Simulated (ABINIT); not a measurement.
## SiTe2 (Fm-3m): zone-centre phonons

Aim: the zone-centre modes of SiTe2 (Fm-3m).

Main program and level: ABINIT 10.8.3; DFT LDA, scalar-relativistic, plane waves, HGH norm-conserving pseudopotentials.

The structure was built from a prototype and need not be the compound's stable phase.

## (1) Set-up

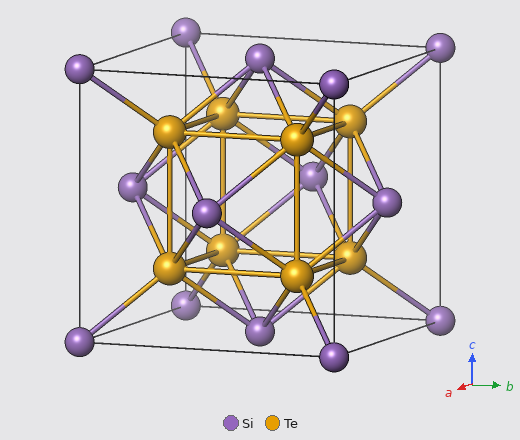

The cell as given, slightly off an axis (silicon purple, tellurium orange). This picture shows the conventional cell, with its axes. Some periodic images of atoms are drawn too.

## (2) A probe with smearing

A first run with smearing and empty bands tells whether the crystal has a gap, which decides between fixed occupations and smearing later on.

The input, probe.abi:

```
# ground state
tolvrs 1.0d-08
prtden 1
prtwf 1

# basis, mesh and filling
ecut 20.0
ixc 7
ngkpt 6 6 6
nshiftk 1
shiftk 0.0 0.0 0.0
istwfk *1
occopt 7
tsmear 0.005
nband 14
nstep 100
diemac 9.0
prtebands 0
prtgsr 0

# cell and atoms
acell 3*1.0 Angstrom
rprim 
    0.0 3.10418 3.10418
    3.10418 0.0 3.10418
    3.10418 3.10418 0.0
ntypat 2
znucl 14 52
natom 3
typat 1 2 2
xred 
    0.0 0.0 0.0
    0.25 0.25 0.25
    0.75 0.75 0.75
pp_dirpath "./pseudo"
pseudos "Si.hgh, Te.hgh"
```

Started as:

```sh
OMP_NUM_THREADS=1 mpirun -n 2 abinit probe.abi > probe.log
```

Numbers of over 12 decimals in the logs are rounded to 6 here.

probe.abo, the main output file:

```text
[banners, grids, parts of the stress and lines that vanish by symmetry left out]
- input  file    -> probe.abi
- output file    -> probe.abo
- root for input  files -> probei
[...]
Symmetries : space group Fm -3 m (#225); Bravais cF (face-center cubic)
[...]
mpw =        1759          nfft =       46656          nkpt =          16
[...]
== DATASET  1 ==================================================================
[...]
cutoff_energies: {ecut:  20.0, pawecutdg:  -1.0, }
[...]
Exchange-correlation functional for the present dataset will be:
  LDA: Perdew-Wang 92 LSD fit to Ceperley-Alder data - ixc=7
[...]
ETOT  1  -20.331055343130    -2.033E+01 2.531E-02 7.806E+01
 ETOT  2  -20.356086694720    -2.503E-02 3.051E-03 6.938E+00
 ETOT  3  -20.357771115699    -1.684E-03 1.033E-03 3.272E-01
 ETOT  4  -20.357826743549    -5.563E-05 1.246E-03 5.915E-03
 ETOT  5  -20.357827377841    -6.343E-07 3.842E-04 1.783E-05
 ETOT  6  -20.357827380552    -2.712E-09 3.092E-04 1.359E-07
 ETOT  7  -20.357827380583    -3.118E-11 6.461E-05 2.264E-10
 At SCF step    7       vres2   =  2.26E-10 < tolvrs=  1.00E-08 =>converged.
[...]
sigma(1 1)= -9.89183573E-04  sigma(3 2)=  0.00000000E+00
  sigma(2 2)= -9.89183573E-04  sigma(3 1)=  0.00000000E+00
  sigma(3 3)= -9.89183573E-04  sigma(2 1)=  0.00000000E+00
[...]
convergence: {deltae: -3.118E-11, res2:  2.264E-10, residm:  6.461E-05, diffor: null, }
etotal    :  -2.03578274E+01
[...]
sigma(1 1)= -9.89183573E-04  sigma(3 2)=  0.00000000E+00
  sigma(2 2)= -9.89183573E-04  sigma(3 1)=  0.00000000E+00
  sigma(3 3)= -9.89183573E-04  sigma(2 1)=  0.00000000E+00
[...]
- sigma(1 1)= -2.91027855E+01  sigma(3 2)=  0.00000000E+00
- sigma(2 2)= -2.91027855E+01  sigma(3 1)=  0.00000000E+00
- sigma(3 3)= -2.91027855E+01  sigma(2 1)=  0.00000000E+00
[...]
fcart     -0.0000000000E+00 -0.0000000000E+00 -0.0000000000E+00
           strten     -9.8918357302E-04 -9.8918357302E-04 -9.8918357302E-04
================================================================================

[key lines of the parts left out:]
pressure_GPa:   2.9103E+01
```

Wall time 20 s (2 MPI ranks of AMD EPYC (Zen 3), shared host); 37 s of CPU time.

Read from the output:

| Item | Value |
| --- | --- |
| volume per atom | 19.94 Å³ |
| pressure | 29.10 GPa |
| gap on the k-mesh | 0 eV |

No gap opens on this mesh, so smearing is kept; the printed pressure holds the stress of the finite basis too.

## (3) Rough relaxation

The typed start is rough, so a first relaxation with smearing and loose thresholds takes it towards rest cheaply.

The input, prerelax.abi:

```
# relaxation
ionmov 2
optcell 2
dilatmx 1.15
chkdilatmx 0
ntime 40
tolmxf 3.0d-04
tolvrs 1.0d-10
prtwf 0
prtden 0
chksymtnons 0

# basis, mesh and filling
ecut 21.0
ecutsm 3.0
ixc 7
ngkpt 4 4 4
nshiftk 1
shiftk 0.0 0.0 0.0
istwfk *1
occopt 7
tsmear 0.005
nband 14
nstep 100
diemac 1000000.0
prtebands 0
prtgsr 0

# cell and atoms
acell 3*1.0 Angstrom
rprim 
    0.0 3.10418 3.10418
    3.10418 0.0 3.10418
    3.10418 3.10418 0.0
ntypat 2
znucl 14 52
natom 3
typat 1 2 2
xred 
    0.0 0.0 0.0
    0.25 0.25 0.25
    0.75 0.75 0.75
pp_dirpath "./pseudo"
pseudos "Si.hgh, Te.hgh"
```

Started as:

```sh
OMP_NUM_THREADS=1 mpirun -n 2 abinit prerelax.abi > prerelax.log
```

prerelax.abo, the main output file:

```text
[banners, grids, parts of the stress and lines that vanish by symmetry left out]
- input  file    -> prerelax.abi
- output file    -> prerelax.abo
- root for input  files -> prerelaxi
[...]
Symmetries : space group Fm -3 m (#225); Bravais cF (face-center cubic)
[...]
mpw =        2840          nfft =       64000          nkpt =           8
[...]
== DATASET  1 ==================================================================
[...]
cutoff_energies: {ecut:  21.0, pawecutdg:  -1.0, }
[...]
Exchange-correlation functional for the present dataset will be:
  LDA: Perdew-Wang 92 LSD fit to Ceperley-Alder data - ixc=7
[...]
ETOT  1  -20.327774407487    -2.033E+01 2.581E-02 1.258E+02
 ETOT  2  -20.358693326579    -3.092E-02 1.720E-02 7.007E+00
 ETOT  3  -20.359954567164    -1.261E-03 1.016E-03 4.322E-01
 ETOT  4  -20.360000146340    -4.558E-05 1.528E-04 1.450E-02
[...]
ETOT  7  -20.408111448548     5.258E-13 1.637E-10 4.200E-12
 At SCF step    7       vres2   =  4.20E-12 < tolvrs=  1.00E-10 =>converged.
[...]
sigma(1 1)= -1.77563888E-06  sigma(3 2)=  0.00000000E+00
  sigma(2 2)= -1.77563888E-06  sigma(3 1)=  0.00000000E+00
  sigma(3 3)= -1.77563888E-06  sigma(2 1)=  0.00000000E+00
[...]
convergence: {deltae:  5.258E-13, res2:  4.200E-12, residm:  1.637E-10, diffor: null, }
etotal    :  -2.04081114E+01
[...]
At Broyd/MD step   5, gradients are converged :
[...]
sigma(1 1)= -1.77563888E-06  sigma(3 2)=  0.00000000E+00
  sigma(2 2)= -1.77563888E-06  sigma(3 1)=  0.00000000E+00
  sigma(3 3)= -1.77563888E-06  sigma(2 1)=  0.00000000E+00
[...]
- sigma(1 1)= -5.22410995E-02  sigma(3 2)=  0.00000000E+00
- sigma(2 2)= -5.22410995E-02  sigma(3 1)=  0.00000000E+00
- sigma(3 3)= -5.22410995E-02  sigma(2 1)=  0.00000000E+00
[...]
fcart     -0.0000000000E+00 -0.0000000000E+00 -0.0000000000E+00
           strten     -1.7756388796E-06 -1.7756388796E-06 -1.7756388796E-06
================================================================================

[key lines of the parts left out:]
pressure_GPa:   5.2241E-02
Total energy (etotal) [Ha]= -2.04081114485479E+01
```

The job ended after 54 s (2 MPI ranks).

Step by step:

| step | energy less that of the first step (eV) | largest force (eV/Å) | volume (Å³) |
| --- | --- | --- | --- |
| 1 | 0.0000 | 0.0000 | 59.82 |
| 2 | -0.7181 | 0.0000 | 65.11 |
| 3 | -1.2643 | 0.0000 | 74.72 |
| 4 | -1.3068 | 0.0000 | 78.05 |
| 5 | -1.3091 | 0.0000 | 79.00 |

| conventional cell, symmetrised | before | after | change |
| --- | --- | --- | --- |
| a (Å) | 6.208 | 6.811 | +9.7 % |
| b (Å) | 6.208 | 6.811 | +9.7 % |
| c (Å) | 6.208 | 6.811 | +9.7 % |
| volume (Å³/atom) | 19.94 | 26.33 | +32.1 % |

The relaxed structure:

```
Si Te
1.0
     0.00000    3.40564    3.40564
     3.40564    0.00000    3.40564
     3.40564    3.40564    0.00000
Si Te
1 2
Direct
  0.00000 0.00000 0.00000
  0.25000 0.25000 0.25000
  0.75000 0.75000 0.75000
```

This step gave:

| Property | Result |
| --- | --- |
| volume per atom | 26.33 Å³ |
| pressure | 0.05224 GPa |

The volume changes by +32.1 % in this run and stands +32.1 % from the first cell.

## (4) Rough relaxation

The cell changed much, so the rough relaxation is repeated on a basis made for the new cell.

Edit prerelax.abi of step 3 so:

```diff
@@ -31,5 +31,5 @@
 rprim 
-    0.0 3.10418 3.10418
-    3.10418 0.0 3.10418
-    3.10418 3.10418 0.0
+    0.0 3.405639673 3.405639673
+    3.405639673 0.0 3.405639673
+    3.405639673 3.405639673 0.0
 ntypat 2
```

prerelax.abo, the main output file:

```text
[banners, grids, parts of the stress and lines that vanish by symmetry left out]
- input  file    -> prerelax.abi
- output file    -> prerelax.abo
- root for input  files -> prerelaxi
[...]
Symmetries : space group Fm -3 m (#225); Bravais cF (face-center cubic)
[...]
mpw =        3750          nfft =       91125          nkpt =           8
[...]
== DATASET  1 ==================================================================
[...]
cutoff_energies: {ecut:  21.0, pawecutdg:  -1.0, }
[...]
Exchange-correlation functional for the present dataset will be:
  LDA: Perdew-Wang 92 LSD fit to Ceperley-Alder data - ixc=7
[...]
ETOT  1  -20.390191419257    -2.039E+01 1.363E-02 6.641E+01
 ETOT  2  -20.407577240811    -1.739E-02 1.488E-03 4.051E+00
 ETOT  3  -20.408061492459    -4.843E-04 3.439E-04 5.988E-01
 ETOT  4  -20.408108316606    -4.682E-05 6.499E-05 5.395E-02
 ETOT  5  -20.408111426841    -3.110E-06 1.754E-05 1.339E-04
 ETOT  6  -20.408111439841    -1.300E-08 5.574E-06 1.332E-06
 ETOT  7  -20.408111439995    -1.539E-10 1.738E-06 6.637E-09
 ETOT  8  -20.408111439995    -3.659E-13 5.282E-07 1.039E-10
 ETOT  9  -20.408111439996    -7.816E-14 1.687E-07 3.325E-13
 At SCF step    9       vres2   =  3.32E-13 < tolvrs=  1.00E-10 =>converged.
[...]
sigma(1 1)= -1.77553714E-06  sigma(3 2)=  0.00000000E+00
  sigma(2 2)= -1.77553714E-06  sigma(3 1)=  0.00000000E+00
  sigma(3 3)= -1.77553714E-06  sigma(2 1)=  0.00000000E+00
[...]
convergence: {deltae: -7.816E-14, res2:  3.325E-13, residm:  1.687E-07, diffor: null, }
etotal    :  -2.04081114E+01
[...]
At Broyd/MD step   1, gradients are converged :
[...]
sigma(1 1)= -1.77553714E-06  sigma(3 2)=  0.00000000E+00
  sigma(2 2)= -1.77553714E-06  sigma(3 1)=  0.00000000E+00
  sigma(3 3)= -1.77553714E-06  sigma(2 1)=  0.00000000E+00
[...]
- sigma(1 1)= -5.22381063E-02  sigma(3 2)=  0.00000000E+00
- sigma(2 2)= -5.22381063E-02  sigma(3 1)=  0.00000000E+00
- sigma(3 3)= -5.22381063E-02  sigma(2 1)=  0.00000000E+00
[...]
fcart     -0.0000000000E+00 -0.0000000000E+00 -0.0000000000E+00
           strten     -1.7755371448E-06 -1.7755371448E-06 -1.7755371448E-06
================================================================================

[key lines of the parts left out:]
pressure_GPa:   5.2238E-02
Total energy (etotal) [Ha]= -2.04081114399955E+01
```

Run time: 19 s. Hardware: 2 MPI ranks.

Little changed from the start: no atom moved by 0.005 Å and no cell edge by 0.1 %.

The volume changes by +0.0 % in this run and stands +32.1 % from the first cell.

## (5) Relaxing the cell and atoms

The harmonic expansion needs vanishing forces, and a free crystal bears no stress, so cell and atoms are brought to rest. Stress is more sensitive to the basis than forces are: the last 3 Ha under the cutoff are smoothed with ecutsm, and the cutoff is raised above that of the later runs.

The input, relax.abi:

```
# relaxation
ionmov 2
optcell 2
dilatmx 1.08
ntime 40
tolmxf 1.0d-05
tolvrs 1.0d-14
prtwf 0
prtden 0
chksymtnons 0

# basis, mesh and filling
ecut 26.0
ecutsm 3.0
ixc 7
ngkpt 6 6 6
nshiftk 1
shiftk 0.0 0.0 0.0
istwfk *1
occopt 6
tsmear 0.01
nband 14
nstep 100
diemac 1000000.0
prtebands 0
prtgsr 0

# cell and atoms
acell 3*1.0 Angstrom
rprim 
    0.0 3.405639675 3.405639675
    3.405639675 0.0 3.405639675
    3.405639675 3.405639675 0.0
ntypat 2
znucl 14 52
natom 3
typat 1 2 2
xred 
    0.0 0.0 0.0
    0.25 0.25 0.25
    0.75 0.75 0.75
pp_dirpath "./pseudo"
pseudos "Si.hgh, Te.hgh"
```

Started as:

```sh
OMP_NUM_THREADS=1 mpirun -n 2 abinit relax.abi > relax.log
```

relax.abo, the main output file:

```text
[banners, grids, parts of the stress and lines that vanish by symmetry left out]
- input  file    -> relax.abi
- output file    -> relax.abo
- root for input  files -> relaxi
[...]
Symmetries : space group Fm -3 m (#225); Bravais cF (face-center cubic)
[...]
mpw =        4279          nfft =      110592          nkpt =          16
[...]
== DATASET  1 ==================================================================
[...]
cutoff_energies: {ecut:  26.0, pawecutdg:  -1.0, }
[...]
Exchange-correlation functional for the present dataset will be:
  LDA: Perdew-Wang 92 LSD fit to Ceperley-Alder data - ixc=7
[...]
ETOT  1  -20.387546794616    -2.039E+01 2.534E-02 7.489E+01
 ETOT  2  -20.407736890481    -2.019E-02 4.731E-03 5.052E+00
 ETOT  3  -20.408233381517    -4.965E-04 6.058E-04 8.110E-01
 ETOT  4  -20.408289901434    -5.652E-05 1.753E-04 6.737E-02
 ETOT  5  -20.408293019132    -3.118E-06 1.325E-04 1.936E-04
[...]
At SCF step   10       vres2   =  8.25E-16 < tolvrs=  1.00E-14 =>converged.
[...]
sigma(1 1)= -1.98897826E-06  sigma(3 2)=  0.00000000E+00
  sigma(2 2)= -1.98897826E-06  sigma(3 1)=  0.00000000E+00
  sigma(3 3)= -1.98897826E-06  sigma(2 1)=  0.00000000E+00
[...]
convergence: {deltae:  1.172E-13, res2:  8.249E-16, residm:  2.182E-06, diffor: null, }
etotal    :  -2.04082930E+01
[...]
ETOT  1  -20.408293194225    -2.041E+01 5.829E-07 1.293E-04
[...]
At SCF step    7       vres2   =  1.32E-15 < tolvrs=  1.00E-14 =>converged.
[...]
sigma(1 1)= -1.64970952E-06  sigma(3 2)=  0.00000000E+00
  sigma(2 2)= -1.64970952E-06  sigma(3 1)=  0.00000000E+00
  sigma(3 3)= -1.64970952E-06  sigma(2 1)=  0.00000000E+00
[...]
convergence: {deltae: -1.776E-13, res2:  1.322E-15, residm:  6.760E-08, diffor: null, }
etotal    :  -2.04082932E+01
[...]
ETOT  1  -20.408293359419    -2.041E+01 1.344E-08 3.063E-03
[...]
ETOT  7  -20.408293587463     1.066E-14 6.306E-12 3.562E-14
 ETOT  8  -20.408293587464    -3.801E-13 8.023E-13 2.074E-16
 At SCF step    8       vres2   =  2.07E-16 < tolvrs=  1.00E-14 =>converged.
[...]
sigma(1 1)= -2.63821721E-09  sigma(3 2)=  0.00000000E+00
  sigma(2 2)= -2.63821721E-09  sigma(3 1)=  0.00000000E+00
  sigma(3 3)= -2.63821721E-09  sigma(2 1)=  0.00000000E+00
[...]
convergence: {deltae: -3.801E-13, res2:  2.074E-16, residm:  8.023E-13, diffor: null, }
etotal    :  -2.04082936E+01
[...]
At Broyd/MD step   3, gradients are converged :
[...]
sigma(1 1)= -2.63821721E-09  sigma(3 2)=  0.00000000E+00
  sigma(2 2)= -2.63821721E-09  sigma(3 1)=  0.00000000E+00
  sigma(3 3)= -2.63821721E-09  sigma(2 1)=  0.00000000E+00
[...]
- sigma(1 1)= -7.76190301E-05  sigma(3 2)=  0.00000000E+00
- sigma(2 2)= -7.76190300E-05  sigma(3 1)=  0.00000000E+00
- sigma(3 3)= -7.76190300E-05  sigma(2 1)=  0.00000000E+00
[...]
fcart     -0.0000000000E+00 -0.0000000000E+00 -0.0000000000E+00
           strten     -2.6382172089E-09 -2.6382172063E-09 -2.6382172072E-09
================================================================================

[key lines of the parts left out:]
pressure_GPa:   7.7619E-05
Total energy (etotal) [Ha]= -2.04082935874638E+01
```

Run time: 1.9 min. Hardware: 2 MPI ranks; 3.8 min of CPU time.

Little changed from the start: no atom moved by 0.005 Å and no cell edge by 0.1 %.

Numbers from this step:

```
volume per atom : 26.36 Å³
pressure        : 7.76e-5 GPa
```

The volume changes by +0.1 % in this run and stands +32.2 % from the first cell.

## (6) Self-consistent run for the response

The response is built on these wavefunctions, so the potential is converged far more tightly than an energy would need. Smearing stays on, as the first look found no gap above 0.3 eV.

The input, gs.abi:

```
# ground state
tolvrs 1.0d-16
prtden 1
prtwf 1

# basis, mesh and filling
ecut 20.0
ixc 7
ngkpt 6 6 6
nshiftk 1
shiftk 0.0 0.0 0.0
istwfk *1
occopt 6
tsmear 0.01
nband 14
nstep 100
diemac 1000000.0
prtebands 0
prtgsr 0

# cell and atoms
acell 3*1.0 Angstrom
rprim 
    0.0 3.406832056 3.406832056
    3.406832056 0.0 3.406832056
    3.406832056 3.406832056 0.0
ntypat 2
znucl 14 52
natom 3
typat 1 2 2
xred 
    0.0 0.0 0.0
    0.25 0.25 0.25
    0.75 0.75 0.75
pp_dirpath "./pseudo"
pseudos "Si.hgh, Te.hgh"
```

Started as:

```sh
OMP_NUM_THREADS=1 mpirun -n 2 abinit gs.abi > gs.log
```

gs.abo, the main output file:

```text
[banners, grids, parts of the stress and lines that vanish by symmetry left out]
- input  file    -> gs.abi
- output file    -> gs.abo
- root for input  files -> gsi
[...]
Symmetries : space group Fm -3 m (#225); Bravais cF (face-center cubic)
[...]
mpw =        2301          nfft =       64000          nkpt =          16
[...]
== DATASET  1 ==================================================================
[...]
cutoff_energies: {ecut:  20.0, pawecutdg:  -1.0, }
[...]
Exchange-correlation functional for the present dataset will be:
  LDA: Perdew-Wang 92 LSD fit to Ceperley-Alder data - ixc=7
[...]
ETOT  1  -20.390071025738    -2.039E+01 2.523E-02 4.288E+01
 ETOT  2  -20.407255308141    -1.718E-02 3.197E-03 2.681E+00
 ETOT  3  -20.407696266413    -4.410E-04 3.280E-04 4.598E-01
 ETOT  4  -20.407750724422    -5.446E-05 7.934E-05 3.963E-02
 ETOT  5  -20.407753906640    -3.182E-06 6.185E-05 9.988E-05
[...]
ETOT 10  -20.407753917798    -1.528E-13 5.643E-07 3.973E-16
 ETOT 11  -20.407753917797     3.055E-13 4.720E-07 4.459E-18
 At SCF step   11       vres2   =  4.46E-18 < tolvrs=  1.00E-16 =>converged.
[...]
sigma(1 1)=  5.34442463E-06  sigma(3 2)=  0.00000000E+00
  sigma(2 2)=  5.34442463E-06  sigma(3 1)=  0.00000000E+00
  sigma(3 3)=  5.34442463E-06  sigma(2 1)=  0.00000000E+00
[...]
convergence: {deltae:  3.055E-13, res2:  4.459E-18, residm:  4.720E-07, diffor: null, }
etotal    :  -2.04077539E+01
[...]
sigma(1 1)=  5.34442463E-06  sigma(3 2)=  0.00000000E+00
  sigma(2 2)=  5.34442463E-06  sigma(3 1)=  0.00000000E+00
  sigma(3 3)=  5.34442463E-06  sigma(2 1)=  0.00000000E+00
[...]
- sigma(1 1)=  1.57238401E-01  sigma(3 2)=  0.00000000E+00
- sigma(2 2)=  1.57238401E-01  sigma(3 1)=  0.00000000E+00
- sigma(3 3)=  1.57238401E-01  sigma(2 1)=  0.00000000E+00
[...]
fcart     -3.2760391165E-32  3.2760391165E-32 -3.2760391165E-32
           strten      5.3444246256E-06  5.3444246256E-06  5.3444246256E-06
================================================================================

[key lines of the parts left out:]
pressure_GPa:  -1.5724E-01
```

Run time: 26 s. Hardware: 2 MPI ranks.

This step gave:

| Property | Result |
| --- | --- |
| pressure | -0.1572 GPa |

The cell stands at -0.16 GPa: the relaxation ran with a smoothed and higher cutoff, and the difference is a stress of the finite basis.

(Part 1 of 2 ends here.)

[Host names and launcher messages were left out of these logs when they were recorded.]

[Logs are printed without paths, hosts, clocks, repeated set-up lines and the standing remarks that a program may print on its own settings, such as how far it seeks lower states.]

[Hosts, paths, dates, database ids (printed as entryN), source tags and the programs' standing remarks are cut or masked in the printed files.]
